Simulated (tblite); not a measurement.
**C4H6O (SMILES C1=CCOC1): IPEA1-xTB**

What is the solvation energy at fixed shape (ALPB, chcl3) of C4H6O at IPEA1-xTB? The job is set up through a Python script.

Program for the calculation: tblite 0.8.0.

5 further runs of the same task are left out: 5 set aside as unsound or not needed.

### Step 1. The system as given

The species is C4H6O (11 atoms), meant as a singlet with charge 0. SMILES: `C1=CCOC1`. The shape is that of a GFN2-xTB optimisation. This is one conformer, not always the lowest.

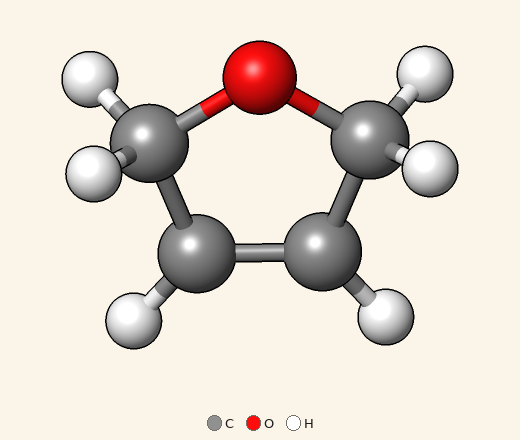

The structure, seen from a chosen angle (carbon grey, oxygen red, hydrogen white).

### Step 2. The energy at IPEA1-xTB

Input file xtb_job.py:

```python
# IPEA1-xTB single point
import json
import numpy as np
from tblite.interface import Calculator

symbols = ["C", "C", "C", "O", "C", "H", "H", "H", "H", "H", "H"]
numbers = np.array([6, 6, 6, 8, 6, 1, 1, 1, 1, 1, 1])
positions = np.array([
    [-0.698350, 0.813370, -0.310130],
    [-0.779700, 0.092380, 0.793150],
    [0.348380, -0.891100, 0.833870],
    [1.094050, -0.663870, -0.353380],
    [0.491150, 0.377710, -1.107870],
    [-1.348670, 1.600500, -0.641400],
    [-1.511630, 0.150920, 1.576320],
    [-0.010970, -1.930280, 0.850340],
    [0.996290, -0.740110, 1.708850],
    [1.214080, 1.193580, -1.250810],
    [0.205370, -0.003110, -2.098950],
]) / 0.52917721

calc = Calculator("IPEA1-xTB", numbers, positions, charge=0, uhf=0)
calc.set("verbosity", 0)
sp = calc.singlepoint()

print(f"total energy: {sp.get('energy') * 27.211386:.8f} eV")
eps = np.atleast_2d(sp.get("orbital-energies")) * 27.211386
occ = np.atleast_2d(sp.get("orbital-occupations"))
filled = occ.sum(axis=0) if eps.shape[0] == 1 else occ[0]
homo = np.nonzero(filled > 0.5)[0].max()
print("  MO   occupation   energy/eV")
for i in range(max(0, homo - 4), min(eps.shape[1], homo + 5)):
    print(f"{i + 1:4d} {filled[i]:10.4f} {eps[0, i]:12.4f}")
mu = sp.get("dipole") * 2.541746
print(f"dipole: {np.linalg.norm(mu):.4f} D, components " + " ".join(f"{c:.4f}" for c in mu))
q = sp.get("charges")
print("Charges:", " ".join(f"{s}{i + 1}={c:+.4f}" for i, (s, c) in enumerate(zip(symbols, q))))
out = {k: np.asarray(sp.get(k)).tolist() for k in ("energy", "gradient", "charges", "dipole", "orbital-energies", "orbital-occupations")}
out.update(symbols=symbols, positions=(positions * 0.529177210903).tolist())
json.dump(out, open("results.json", "w"))
```

Command:

```
$ python xtb_job.py
```

The program printed:

```text
total energy: -482.85027140 eV
  MO   occupation   energy/eV
  10     2.0000     -14.4846
  11     2.0000     -13.6031
  12     2.0000     -13.5212
  13     2.0000     -12.4991
  14     2.0000     -10.9928
  15     0.0000      -5.6648
  16     0.0000      -5.2357
  17     0.0000      -3.8442
  18     0.0000      -3.3353
dipole: 2.0745 D, components -1.7127 1.0337 0.5492
Charges: C1=-0.0344 C2=-0.0344 C3=+0.0537 O4=-0.2831 C5=+0.0537 H6=+0.0504 H7=+0.0504 H8=+0.0359 H9=+0.0359 H10=+0.0359 H11=+0.0359
```

It took 0.14 s on 1 thread of Arm Neoverse V1, shared host.

### Step 3. Energy and forces at IPEA1-xTB (ALPB chcl3)

Input file xtb_job.py:

```python
# IPEA1-xTB energy and gradient
import json
import numpy as np
from tblite.interface import Calculator

symbols = ["C", "C", "C", "O", "C", "H", "H", "H", "H", "H", "H"]
numbers = np.array([6, 6, 6, 8, 6, 1, 1, 1, 1, 1, 1])
positions = np.array([  # bohr
    [-1.319690, 1.537047, -0.586061],
    [-1.473419, 0.174573, 1.498836],
    [0.658343, -1.683935, 1.575786],
    [2.067455, -1.254532, -0.667791],
    [0.928139, 0.713768, -2.093571],
    [-2.548617, 3.024507, -1.212070],
    [-2.856567, 0.285197, 2.978813],
    [-0.020730, -3.647701, 1.606910],
    [1.882715, -1.398605, 3.229258],
    [2.294279, 2.255539, -2.363688],
    [0.388093, -0.005877, -3.966441],
])

xtb = Calculator("IPEA1-xTB", numbers, positions, charge=0, uhf=0)
xtb.add("alpb-solvation", "chcl3")
result = xtb.singlepoint()

print(f"Energy: {result.get('energy') * 627.5095:.8f} kcal/mol")
eps = np.atleast_2d(result.get("orbital-energies")) * 27.211386
occ = np.atleast_2d(result.get("orbital-occupations"))
filled = occ.sum(axis=0) if eps.shape[0] == 1 else occ[0]
homo = np.nonzero(filled > 0.5)[0].max()
print("  MO   occupation   energy/eV")
for i in range(max(0, homo - 4), min(eps.shape[1], homo + 5)):
    print(f"{i + 1:4d} {filled[i]:10.4f} {eps[0, i]:12.4f}")
mu = result.get("dipole") * 2.541746
print(f"Dipole moment: {np.linalg.norm(mu):.4f} D, components " + " ".join(f"{c:.4f}" for c in mu))
q = result.get("charges")
g = result.get("gradient")
print("atom     charge      dE/dx        dE/dy        dE/dz   (Eh/bohr)")
for i, s in enumerate(symbols):
    print(f"{s:<2}{i + 1:<3} {q[i]:9.4f} {g[i, 0]:12.7f} {g[i, 1]:12.7f} {g[i, 2]:12.7f}")
print(f"gradient norm {np.linalg.norm(g):.6f} Eh/bohr")
out = {k: np.asarray(result.get(k)).tolist() for k in ("energy", "gradient", "charges", "dipole", "orbital-energies", "orbital-occupations")}
out.update(symbols=symbols, positions=(positions * 0.529177210903).tolist())
json.dump(out, open("results.json", "w"))
```

Command:

```
$ python xtb_job.py
```

The program printed:

```text
------------------------------------------------------------
  cycle        total energy    energy error   density error
------------------------------------------------------------
      1     -17.67000474406  -1.7939164E+01   5.0866003E-01
      2     -17.73352431879  -6.3519575E-02   3.1393912E-01
      3     -17.67260485160   6.0919467E-02   1.2016320E-01
      4     -17.75099025798  -7.8385406E-02   5.7821715E-03
      5     -17.75109533935  -1.0508137E-04   8.1029022E-04
      6     -17.75109529942   3.9926405E-08   3.5656725E-04
      7     -17.75109521752   8.1905000E-08   2.5813827E-04
      8     -17.75109551388  -2.9635858E-07   2.4617719E-05
      9     -17.75109551343   4.4343196E-10   1.2137512E-05
------------------------------------------------------------

 total:                                   0.006 sec
Energy: -11138.98107009 kcal/mol
  MO   occupation   energy/eV
  10     2.0000     -14.4921
  11     2.0000     -13.6179
  12     2.0000     -13.6132
  13     2.0000     -12.5765
  14     2.0000     -11.0703
  15     0.0000      -5.6540
  16     0.0000      -5.2292
  17     0.0000      -3.8756
  18     0.0000      -3.4156
Dipole moment: 2.2088 D, components -1.8233 1.1008 0.5850
atom     charge      dE/dx        dE/dy        dE/dz   (Eh/bohr)
C 1     -0.0347    0.0005635   -0.0006438    0.0001859
C 2     -0.0347    0.0004829    0.0000593   -0.0006848
C 3      0.0505   -0.0018624    0.0061111   -0.0059868
O 4     -0.3003   -0.0011856    0.0007729    0.0005289
C 5      0.0505   -0.0030353   -0.0029338    0.0076353
H 6      0.0592    0.0013038   -0.0024721    0.0019002
H 7      0.0593    0.0015968    0.0006092   -0.0027291
H 8      0.0376   -0.0009141   -0.0022563   -0.0012336
H 9      0.0375    0.0019024    0.0012539    0.0010166
H 10     0.0376    0.0020472    0.0014607    0.0008854
H 11     0.0376   -0.0008993   -0.0019612   -0.0015180
gradient norm 0.014355 Eh/bohr
```

Run time: 0.16 s. Hardware: 1 thread of Arm Neoverse V1, shared host.

### Step 4. Summary of results

At IPEA1-xTB:

| quantity | value |
| --- | --- |
| gas phase: total energy | -17.74442 Eh |
| gas phase: dipole moment | 2.07 D |
| gas phase: HOMO energy | -10.99 eV |
| gas phase: LUMO energy | -5.66 eV |
| gas phase: HOMO–LUMO gap | 5.33 eV |
| gas phase: largest force on an atom | 0.377 eV/Å |
| ALPB, chcl3: total energy | -17.75110 Eh |
| ALPB, chcl3: dipole moment | 2.21 D |
| ALPB, chcl3: HOMO energy | -11.07 eV |
| ALPB, chcl3: LUMO energy | -5.65 eV |
| ALPB, chcl3: HOMO–LUMO gap | 5.42 eV |
| ALPB, chcl3: largest force on an atom | 0.450 eV/Å |
| energy change from gas to solvent at fixed shape | -0.182 eV |

The solvent model (ALPB, chcl3) lowers the energy by 0.18 eV (−4.2 kcal/mol) at the same shape. The largest force (ALPB, chcl3) is 0.45 eV/Å: the shape isn't a stationary point for this species at this level. The largest force (gas phase) is 0.38 eV/Å: the shape isn't a stationary point for this species at this level. Mulliken charges (ALPB, chcl3) run from -0.30 on O4 to +0.06 on H7.
